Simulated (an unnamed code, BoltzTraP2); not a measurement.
# Carriers in SrTlI3 (invented, perovskite type)

How do electrons and holes move in SrTlI3 (invented, perovskite type)? Find the band edges, their curvature and the transport coefficients against doping.

Main program and level: unnamed code; DFT PBEsol, scalar-relativistic, plane waves, PAW.

## Step 1: The starting structure

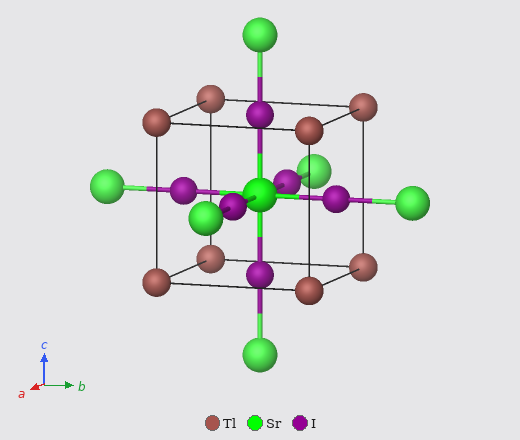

The cell as given, slightly off an axis (thallium brown, strontium green, iodine purple). Some periodic images of atoms are drawn too.

## Step 2: A first look on a coarse mesh

A coarse mesh with broad smearing shows cheaply whether there is a gap and how far the cell is from rest. The later settings follow from it.

Contents of input.yaml:

```yaml
crystal:
  lattice:
    - [6.76, 0.0, 0.0]
    - [0.0, 6.76, 0.0]
    - [0.0, 0.0, 6.76]
  atoms:
    - { symbol: Tl, position: [0.0, 0.0, 0.0] }
    - { symbol: Sr, position: [0.5, 0.5, 0.5] }
    - { symbol: I, position: [0.5, 0.5, 0.0] }
    - { symbol: I, position: [0.5, 0.0, 0.5] }
    - { symbol: I, position: [0.0, 0.5, 0.5] }
kpoints:
  mp_grid: { grid: [4, 4, 4] }
hamiltonian:
  xc: pbesol
scf:
  occupations: { method: gaussian, width: 0.1 }
output:
  forces: true
  stress: true
  eigenvalues: true
```

Started as:

```bash
$ dft run input.yaml --threads 4 --pin off --max-ram 9216MiB --backend cpu --events-out ev --progress --plain --runs-dir out
```

Numbers of over 12 decimals in the logs are rounded to 6 here.

Output:

```text
Engine: dft, x86_64-unknown-linux-gnu
Pseudopotentials: kind: paw
Pseudopotential: Tl, paw, valence charge 13, recommended cutoff 420 eV (normal), Tl.paw
Pseudopotential: Sr, paw, valence charge 10, recommended cutoff 420 eV (normal), Sr.paw
Pseudopotential: I, paw, valence charge 17, recommended cutoff 420 eV (normal), I.paw
Functional definition: PBEsol
  exchange = pbesol_x
  correlation = pbesol_c
Crystal: 5 atoms, lattice volume = 308.916 Å³
Basis set: ecut = 420 eV, 6031 PW (Γ), exchange–correlation on 96×96×96 points (8 copies of the dense FFT grid, shifted against one another)
Bands: 45, of which v1, the nominal top of the filled ones, is band 37 counted from 1 (36 counted from 0)
Symmetry: 48 space group operations
Space group: Pm-3m (ITA 221), of the structure as read, at distance tolerance 6.8e-5 Å
k-points: 10 of 64
Non-local potential: Tl, projectors of the file, l = 0: 2, l = 1: 2, l = 2: 2, l = 3: 1
Non-local potential: Sr, projectors of the file, l = 0: 3, l = 1: 2, l = 2: 2
Non-local potential: I, projectors of the file, l = 0: 2, l = 1: 2, l = 2: 2, l = 3: 2
PAW form: soft (Blöchl's): semilocal exchange-correlation on the pseudo side does not see the compensation charge
PAW frozen core: Tl, regenerated for the run's functional, and the local potential with it (the file was generated under x = pbe(κ = 0.804, μ = 0.219515), c = pbe(β = 0.066725))
PAW frozen core: Sr, regenerated for the run's functional, and the local potential with it (the file was generated under x = pbe(κ = 0.804, μ = 0.219515), c = pbe(β = 0.066725))
PAW frozen core: I, regenerated for the run's functional, and the local potential with it (the file was generated under x = pbe(κ = 0.804, μ = 0.219515), c = pbe(β = 0.066725))
PAW one-centre angular grid: Tl, 590 points (default); XC on 64 Gauss nodes
PAW one-centre angular grid: Sr, 110 points (default); XC on 64 Gauss nodes
PAW one-centre angular grid: I, 590 points (default); XC on 64 Gauss nodes
Initial density: superposition of atomic densities (neutral atoms: chi_scale 0, normalization atom), corrected by the library's trained network
Initial wavefunctions: pseudopotential atomic-orbital guess
Functional: x = pbesol(κ = 0.804, μ = 0.123457), c = pbesol(β = 0.046)
SCF iter   1: F=—  HF=-37089.590378 eV  |F-HF|=—  |Δ(HF+E_count)|=         —  Δρ=1.93e-3  dr2=2.47e-2  ethr=1.77e-3  ⟨swp⟩=13.0  Hψ=2353  notcnv=0
preconditioner: auto → Resta (q_TF=auto, 2.150 Å⁻¹)  ε∞=2.7  [insulator: Δε(μ)=2.559 eV  Ē_g=9.820 eV  σ=0.100 eV  W_gap=1.00  n_scr=56 (ndim 8)  ℏωp=12.7 eV  f_vac=0.249  D(μ)=0.00/eV (n_scr^D=0)  ε∞_Penn≈2.7]
SCF iter   2: F=—  HF=-37089.584048 eV  |F-HF|=—  |Δ(HF+E_count)|=   6.33e-3  Δρ=9.68e-4  dr2=8.36e-3  ethr=3.34e-5  ⟨swp⟩=2.1  Hψ=741  notcnv=0  defer=1
SCF iter   3: F=—  HF=-37089.581646 eV  |F-HF|=—  |Δ(HF+E_count)|=   2.40e-3  Δρ=2.89e-4  dr2=5.79e-4  ethr=1.13e-5  ⟨swp⟩=2.9  Hψ=858  notcnv=0
automatic band count: iteration 3 solves 44 bands in place of 45: the levels show a gap, and the empty bands left out lie too high to hold charge; the band table lists the bands solved (type scf.n_extra_bands for more)
SCF iter   4: F=—  HF=-37089.581637 eV  |F-HF|=—  |Δ(HF+E_count)|=   9.72e-6  Δρ=9.60e-5  dr2=6.21e-5  ethr=7.82e-7  ⟨swp⟩=2.0  Hψ=800  notcnv=0
SCF iter   5: F=—  HF=-37089.581618 eV  |F-HF|=—  |Δ(HF+E_count)|=   1.90e-5  Δρ=2.83e-5  dr2=4.76e-6  ethr=8.39e-8  ⟨swp⟩=2.0  Hψ=563  notcnv=0
SCF iter   6: F=—  HF=-37089.581627 eV  |F-HF|=—  |Δ(HF+E_count)|=   9.19e-6  Δρ=7.24e-6  dr2=2.83e-7  ethr=6.43e-9  ⟨swp⟩=2.0  Hψ=613  notcnv=0
SCF iter   7: F=-37089.581628 eV  HF=-37089.581628 eV  |F-HF|=4.61e-8  |Δ(HF+E_count)|=   8.47e-7  Δρ=2.14e-6  dr2=1.78e-8  ethr=1.35e-10  ⟨swp⟩=9.9  Hψ=2240  notcnv=0
SCF 1 converged in 7 iterations: F = -37089.581628 eV  dr2 = 1.78e-8
  greatest PAW one-centre occupation: 0.999 electrons in one spin orbital (limit 2), on the I atom at site 3 (counted from 0), in its partial waves of l = 2
SCF converged after 7 iterations
Free energy (F): -37089.581628 eV
Harris-Foulkes:  -37089.581628 eV  (|F-HF|=4.61e-8)
Internal energy: -37089.581628 eV  (E = F + TS)
E sigma→0 (E₀):  -37089.581628 eV
Fermi energy:    2.540394 eV
--- Per-component energies (eV) ---
  E_band       = -1560.529719
  E_kinetic    = 1136.041571
  E_local      = -9651.673139  (includes V_loc(G=0)·N_el)
  E_nonlocal   = 258.135918
  E_hartree    = 4472.477718
  E_xc         = -777.046935
  E_vxc        = -681.881519  (∫ρ·V_xc dr)
  E_paw        = -26871.270925  (= ΣΔE_a)
  E_vpaw       = -1566.103405  (= ΣTr[D̂ρ^β])
  E_aug_tail   = 0.000051  (compensation charges beyond the density's cutoff)
  E_ewald      = -5657.654925
  E_core_change = 1.409039  (= ΣΔE_core)
  E_smearing   = -0.000000  (= −TS)
  E_closure    = 0.000000  (closes the sum)
  Σ components = -37089.581628   (vs F -37089.581628, Δ=0.00e0)
--- Forces (eV/Å), atoms counted from 1 ---
  atom   1  Tl    -0.00000000     0.00000000    -0.00000000
  atom   2  Sr     0.00000000    -0.00000000     0.00000000
  atom   3  I     -0.00000000     0.00000000    -0.00000000
  atom   4  I     -0.00000000    -0.00000000    -0.00000000
  atom   5  I      0.00000000     0.00000000    -0.00000000
  max |Σ_I F_I| component: 5.84e-29 eV/Å
--- Stress (GPa, compression-positive) ---
       -2.076252       0.000000       0.000000
       -0.000000      -2.076252       0.000000
        0.000000       0.000000      -2.076252
  P = ⅓ Tr σ = -2.0763 GPa (-20.763 kbar)
--- Band table (eV; the first three rows and the last of 10) ---
  k-point 0: bands = [... 33 lower, 0.9652, 1.0427, 1.0427, 1.0427, 4.4774, 4.4774, 4.4774, 5.0546, ... 3 higher]
  k-point 1: bands = [... 33 lower, 0.8565, 0.9315, 1.0284, 1.0284, 4.0343, 4.3620, 4.3620, 5.5654, ... 3 higher]
  k-point 2: bands = [... 33 lower, 0.7107, 0.8987, 1.0385, 1.0385, 3.7390, 4.2620, 4.2620, 5.6104, ... 3 higher]
  k-point 9: bands = [... 33 lower, 0.2259, 1.3374, 1.3374, 1.3374, 4.4461, 4.4461, 4.4461, 6.7509, ... 3 higher]
```

Run time: 2.6 s. Hardware: 4 threads of Intel Xeon 6975P-C (Granite Rapids), shared host; peak memory 0.74 GiB.

The column dr2 measures how far the density is from self-consistency, as an energy; F and HF (Harris–Foulkes) agree once it is small.

This step gave:

```
free energy                         : -37089.5816 eV
pressure                            : -2.076 GPa
energy per atom                     : -7417.9163 eV
volume per atom                     : 61.78 Å³
VBM k                               : -0.5, -0.5, -0.5
CBM k                               : 0, 0, -0.5
gap on the ground-state mesh        : 2.402 eV
direct gap on the ground-state mesh : 2.694 eV
```

The cell starts stretched (-2.1 GPa), and the mesh shows a gap of 2.40 eV.

## Step 3: Relaxation, k-mesh 4×4×4

Band edges move by tens of meV for each per cent of volume, so cell and ions are relaxed before anything is read from the bands.

input.yaml: that of step 2 with these lines changed.

```diff
@@ -16,3 +16,3 @@
 scf:
-  occupations: { method: gaussian, width: 0.1 }
+  occupations: { method: gaussian, width: 0.02 }
 output:
@@ -21 +21,6 @@
   eigenvalues: true
+relax:
+  adjacent_minimum: "off"
+  f_tol: 0.005
+  max_steps: 80
+  cell: { stress_tol: 0.05 }
```

Output:

```text
[...]
Crystal: 5 atoms, lattice volume = 308.916 Å³
Basis set: ecut = 420 eV, 6031 PW (Γ), exchange–correlation on 96×96×96 points (8 copies of the dense FFT grid, shifted against one another)
Bands: 45, of which v1, the nominal top of the filled ones, is band 37 counted from 1 (36 counted from 0)
Symmetry: 48 space group operations
[...]
k-points: 10 of 64
[...]
SCF iter   1: F=—  HF=-37089.589245 eV  |F-HF|=—  |Δ(HF+E_count)|=         —  Δρ=1.94e-3  dr2=2.48e-2  ethr=1.77e-3  ⟨swp⟩=13.0  Hψ=2365  notcnv=0  defer=1
[...]
SCF iter   7: F=-37089.581628 eV  HF=-37089.581628 eV  |F-HF|=5.73e-8  |Δ(HF+E_count)|=   1.04e-6  Δρ=1.91e-6  dr2=1.76e-8  ethr=1.35e-10  ⟨swp⟩=13.0  Hψ=2282  notcnv=0
SCF 1 converged in 7 iterations: F = -37089.581628 eV  dr2 = 1.76e-8
[...]
relax step   1: F+E_penalty+E_count = -37089.58162763 eV  Δ(F+E_penalty+E_count) = +0.000e0 eV  max|allowed force component| = 4.494e-29 eV/Å  Δτ_max = 0.0000 Å  P = -2.076 GPa  Ω = 308.916 Å³  (7 SCF iters, dr2 threshold 1.00e-7 eV, accepted)
Crystal: 5 atoms, lattice volume = 289.615 Å³
Basis set: ecut = 420 eV, 5695 PW (Γ), exchange–correlation on 96×96×96 points (8 copies of the dense FFT grid, shifted against one another)
[...]
iter 1 solved again at ethr=5.71e-5 eV; its pass at ethr=3.10e-3 eV (dr2=4.23e-2 eV) is discarded
[...]
SCF iter   6: F=-37089.814511 eV  HF=-37089.814510 eV  |F-HF|=5.39e-7  |Δ(HF+E_count)|=   5.59e-6  Δρ=6.71e-6  dr2=2.61e-7  ethr=6.76e-10  ⟨swp⟩=9.0  Hψ=2160  notcnv=0
SCF 2 converged in 6 iterations: F = -37089.814511 eV  dr2 = 2.61e-7
[...]
relax step   2: F+E_penalty+E_count = -37089.81451100 eV  Δ(F+E_penalty+E_count) = -2.329e-1 eV  max|allowed force component| = 9.298e-29 eV/Å  Δτ_max = 0.0000 Å  P = -1.738 GPa  Ω = 289.615 Å³  energy of the carried Pulay correction = +1.446e-3 eV  (6 SCF iters, dr2 threshold 5.00e-7 eV, accepted)
Crystal: 5 atoms, lattice volume = 248.458 Å³
Basis set: ecut = 420 eV, 4945 PW (Γ), exchange–correlation on 96×96×96 points (8 copies of the dense FFT grid, shifted against one another)
[...]
SCF iter   7: F=-37090.095750 eV  HF=-37090.095750 eV  |F-HF|=3.26e-7  |Δ(HF+E_count)|=   1.91e-6  Δρ=5.36e-6  dr2=1.39e-7  ethr=6.76e-10  ⟨swp⟩=12.9  Hψ=2137  notcnv=0
SCF 3 converged in 7 iterations: F = -37090.095750 eV  dr2 = 1.39e-7
relax step   3: F+E_penalty+E_count = -37090.09574996 eV  Δ(F+E_penalty+E_count) = -2.812e-1 eV  max|allowed force component| = 1.340e-29 eV/Å  Δτ_max = 0.0000 Å  P = -0.172 GPa  Ω = 248.458 Å³  energy of the carried Pulay correction = +5.143e-3 eV  (7 SCF iters, dr2 threshold 5.00e-7 eV, accepted)
[...]
relax step   4: F+E_penalty+E_count = -37090.09747443 eV  Δ(F+E_penalty+E_count) = -1.724e-3 eV  max|allowed force component| = 2.301e-29 eV/Å  Δτ_max = 0.0000 Å  P = +0.065 GPa  Ω = 244.632 Å³  energy of the carried Pulay correction = +5.539e-3 eV  (6 SCF iters, dr2 threshold 7.44e-8 eV, accepted)
[...]
relax step   5: F+E_penalty+E_count = -37090.09757021 eV  Δ(F+E_penalty+E_count) = -9.578e-5 eV  max|allowed force component| = 4.428e-29 eV/Å  Δτ_max = 0.0000 Å  P = -0.001 GPa  Ω = 245.666 Å³  energy of the carried Pulay correction = +5.431e-3 eV  (6 SCF iters, dr2 threshold 1.05e-8 eV, accepted)
Basis set: ecut = 420 eV, 4801 PW (Γ), exchange–correlation on 90×90×90 points (8 copies of the dense FFT grid, shifted against one another)
[...]
SCF iter   5: F=-37090.093702 eV  HF=-37090.093702 eV  |F-HF|=2.18e-11  |Δ(HF+E_count)|=  5.09e-10  Δρ=1.03e-7  dr2=1.68e-11  ethr=1.00e-12  ⟨swp⟩=8.4  Hψ=2317  notcnv=0
SCF 6 converged in 5 iterations: F = -37090.093702 eV  dr2 = 1.68e-11
relax step   6: F+E_penalty+E_count = -37090.09370212 eV  Δ(F+E_penalty+E_count) = +3.868e-3 eV  max|allowed force component| = 4.854e-29 eV/Å  Δτ_max = 0.0000 Å  P = -0.014 GPa  Ω = 245.666 Å³  stress off target by 1.40e-2 GPa  SCF on the basis re-selected at this cell (its energy is not comparable with the rows above)  (5 SCF iters)
basis re-selected at this cell: Δ(F+E_penalty+E_count) = +3.868e-3 eV, ΔP = -0.013 GPa vs the last step (what re-selecting the basis moved, of the pressure what is left beyond the Pulay correction that the steps carried, after the strain that the cell walked since its last selection, with what the two solves' SCF thresholds leave and, on support functions, any second-order correction that the steps lacked; it is no measure of the basis error at this ecutwfc). The dense FFT grid was sized anew with the basis: this SCF ran on 45×45×45 points, the steps before it on 48×48×48, so part of this shift can come from that change (see relax.cell in the input reference). [rest of the remark cut]
SCF converged after 5 iterations
Free energy (F): -37090.093702 eV
[...]
Internal energy: -37090.093702 eV  (E = F + TS)
E sigma→0 (E₀):  -37090.093702 eV
Fermi energy:    4.313712 eV
[...]
--- Stress (GPa, compression-positive) ---
       -0.013973       0.000000      -0.000000
        0.000000      -0.013973       0.000000
       -0.000000       0.000000      -0.013973
  P = ⅓ Tr σ = -0.0140 GPa (-0.140 kbar)
--- Band table (eV; the first three rows and the last of 10) ---
  k-point 0: bands = [... 33 lower, 2.4961, 2.7586, 2.7586, 2.7586, 6.7365, 6.7365, 6.7365, 7.1208, ... 4 higher]
  k-point 1: bands = [... 33 lower, 2.3836, 2.4331, 2.7079, 2.7079, 6.0172, 6.5098, 6.5098, 7.1692, ... 4 higher]
  k-point 2: bands = [... 33 lower, 2.2307, 2.3731, 2.7096, 2.7096, 5.5486, 6.3362, 6.3362, 7.2215, ... 4 higher]
  k-point 9: bands = [... 33 lower, 1.6392, 3.0788, 3.0788, 3.0788, 6.6888, 6.6888, 6.6888, 8.8156, ... 4 higher]
--- Relaxed structure (5 steps of the walk, 5 accepted, 1 SCFs on fresh bases) ---
  F+E_penalty+E_count = -37090.09370212 eV   max|allowed force component| = 4.854e-29 eV/Å   (the final SCF, on the basis selected at the relaxed cell)
  cell:  # Å, volume = 245.6660 Å³
    - [6.262989, 0, 0]
    - [0, 6.262989, 0]
    - [0, 0, 6.262989]
  atoms:
    - { symbol: Tl, position: [0, 0, 0] }
    - { symbol: Sr, position: [0.500000, 0.500000, 0.500000] }
    - { symbol: I, position: [0.500000, 0.500000, 0] }
    - { symbol: I, position: [0.500000, 0, 0.500000] }
    - { symbol: I, position: [0, 0.500000, 0.500000] }
```

It took 12 s on 4 threads; peak memory 0.79 GiB.

Relaxation path:

| step | energy less that of the first step (eV) | largest force component (eV/Å) | pressure (GPa) | volume (Å³) |
| --- | --- | --- | --- | --- |
| 1 | 0.0000 | 0.0000 | -2.08 | 308.92 |
| 2 | -0.2329 | 0.0000 | -1.74 | 289.62 |
| 3 | -0.5141 | 0.0000 | -0.17 | 248.46 |
| 4 | -0.5158 | 0.0000 | 0.06 | 244.63 |
| 5 | -0.5159 | 0.0000 | 0.00 | 245.67 |
| 6* | -0.5121 | 0.0000 | -0.01 | 245.67 |

Relaxation steps marked * repeat the geometry before them on a plane-wave basis chosen anew for their cell, so energy and pressure can jump there.

Forces are held to the 48 operations that the run works with; a distortion that breaks them can't arise in this run.

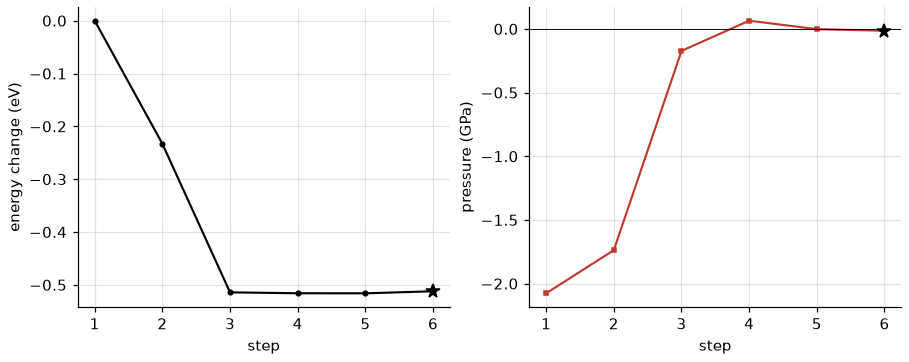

Energy and pressure along the relaxation. Stars mark steps on a basis chosen anew.

| conventional cell, symmetrised | before | after | change |
| --- | --- | --- | --- |
| a (Å) | 6.760 | 6.263 | -7.4 % |
| b (Å) | 6.760 | 6.263 | -7.4 % |
| c (Å) | 6.760 | 6.263 | -7.4 % |
| volume (Å³/atom) | 61.78 | 49.13 | -20.5 % |

The relaxed structure:

```cif
data_structure
_symmetry_space_group_name_H-M 'P 1'
_symmetry_Int_Tables_number 1
_cell_length_a 6.2630
_cell_length_b 6.2630
_cell_length_c 6.2630
_cell_angle_alpha 90.000
_cell_angle_beta 90.000
_cell_angle_gamma 90.000
_cell_volume 245.67
loop_
_atom_site_label
_atom_site_type_symbol
_atom_site_fract_x
_atom_site_fract_y
_atom_site_fract_z
_atom_site_occupancy
Tl1 Tl 0.00000 0.00000 0.00000 1
Sr2 Sr 0.50000 0.50000 0.50000 1
I3 I 0.50000 0.50000 0.00000 1
I4 I 0.50000 0.00000 0.50000 1
I5 I 0.00000 0.50000 0.50000 1
```

This step gave:

| Item | Value |
| --- | --- |
| free energy | -37090.0937 eV |
| pressure | -0.01397 GPa |
| energy per atom | -7418.0187 eV |
| volume per atom | 49.13 Å³ |
| gap on the ground-state mesh | 2.470 eV |
| direct gap on the ground-state mesh | 2.811 eV |

The relaxation ends with a pressure of -0.01 GPa.

## Step 4: Relaxation, k-mesh 6×6×6

This relaxation starts from the cell in which the run before ended, with a plane-wave basis chosen for that cell.

input.yaml: that of step 3 with these lines changed.

```diff
@@ -2,5 +2,5 @@
   lattice:
-    - [6.76, 0.0, 0.0]
-    - [0.0, 6.76, 0.0]
-    - [0.0, 0.0, 6.76]
+    - [6.2629892074, 0.0, 0.0]
+    - [0.0, 6.2629892074, 0.0]
+    - [0.0, 0.0, 6.2629892074]
   atoms:
@@ -12,3 +12,3 @@
 kpoints:
-  mp_grid: { grid: [4, 4, 4] }
+  mp_grid: { grid: [6, 6, 6] }
 hamiltonian:
```

Output:

```text
[...]
Crystal: 5 atoms, lattice volume = 245.666 Å³
Basis set: ecut = 420 eV, 4801 PW (Γ), exchange–correlation on 90×90×90 points (8 copies of the dense FFT grid, shifted against one another)
Bands: 45, of which v1, the nominal top of the filled ones, is band 37 counted from 1 (36 counted from 0)
Symmetry: 48 space group operations
[...]
k-points: 20 of 216
[...]
--- Relaxed structure (1 steps of the walk, 1 accepted, 1 SCFs on fresh bases) ---
[...]
cell:  # Å, volume = 245.6660 Å³
    - [6.2629892074, 0.0, 0.0]
    - [0.0, 6.2629892074, 0.0]
    - [0.0, 0.0, 6.2629892074]
  atoms:
    - { symbol: Tl, position: [0.0, 0.0, 0.0] }
    - { symbol: Sr, position: [0.5, 0.5, 0.5] }
    - { symbol: I, position: [0.5, 0.5, 0.0] }
    - { symbol: I, position: [0.5, 0.0, 0.5] }
    - { symbol: I, position: [0.0, 0.5, 0.5] }
[key lines of the parts left out:]
SCF converged after 4 iterations
Free energy (F): -37090.094435 eV
Fermi energy:    4.313591 eV
P = ⅓ Tr σ = -0.0163 GPa (-0.163 kbar)
```

Wall time 5.5 s (4 threads); peak memory 0.76 GiB; 20 s of CPU time.

Little changed from the start: no atom moved by 0.005 Å and no cell edge by 0.1 %.

This step gave:

| Item | Value |
| --- | --- |
| free energy | -37090.0944 eV |
| pressure | -0.01630 GPa |
| energy per atom | -7418.0189 eV |

## Step 5: Tight relaxation

The runs that follow take small differences, which need a base closer to rest than an ordinary relaxation gives.

input.yaml: that of step 4 with these lines changed.

```diff
@@ -16,3 +16,3 @@
 scf:
-  occupations: { method: gaussian, width: 0.02 }
+  occupations: { method: fixed }
 output:
@@ -23,4 +23,4 @@
   adjacent_minimum: "off"
-  f_tol: 0.005
-  max_steps: 80
-  cell: { stress_tol: 0.05 }
+  f_tol: 0.001
+  max_steps: 60
+  cell: { stress_tol: 0.01 }
```

Output:

```text
[...]
Crystal: 5 atoms, lattice volume = 245.666 Å³
Basis set: ecut = 420 eV, 4801 PW (Γ), exchange–correlation on 90×90×90 points (8 copies of the dense FFT grid, shifted against one another)
Bands: 45, of which v1, the nominal top of the filled ones, is band 37 counted from 1 (36 counted from 0)
Symmetry: 48 space group operations
[...]
k-points: 20 of 216
[...]
--- Relaxed structure (2 steps of the walk, 2 accepted, 1 SCFs on fresh bases) ---
[...]
cell:  # Å, volume = 245.5520 Å³
    - [6.262021, 0, 0]
    - [0, 6.262021, 0.0]
    - [0, 0.0, 6.262021]
  atoms:
    - { symbol: Tl, position: [0, 0, 0] }
    - { symbol: Sr, position: [0.5, 0.5, 0.5] }
    - { symbol: I, position: [0.5, 0.5, 0] }
    - { symbol: I, position: [0.5, 0, 0.5] }
    - { symbol: I, position: [0, 0.5, 0.5] }
[key lines of the parts left out:]
SCF converged after 7 iterations
Free energy (F): -37090.094446 eV
Fermi energy:    3.082660 eV
P = ⅓ Tr σ = -0.0091 GPa (-0.091 kbar)
```

Elapsed: 10 s, on 4 threads; peak memory 0.75 GiB; 37 s of CPU time.

Little changed from the start: no atom moved by 0.005 Å and no cell edge by 0.1 %.

Numbers from this step:

```yaml
pressure: -0.009117 GPa
volume_per_atom: 49.11 Å³
```

[end of part 1 of 3]

[Launcher and loader lines and one remark on files are left out of these logs.]

[Logs are printed without paths, hosts, clocks, repeated set-up lines and the standing remarks that a program may print on its own settings, such as how far it seeks lower states.]

[Hosts, paths, dates, database ids (printed as entryN), source tags and the programs' standing remarks are cut or masked in the printed files.]
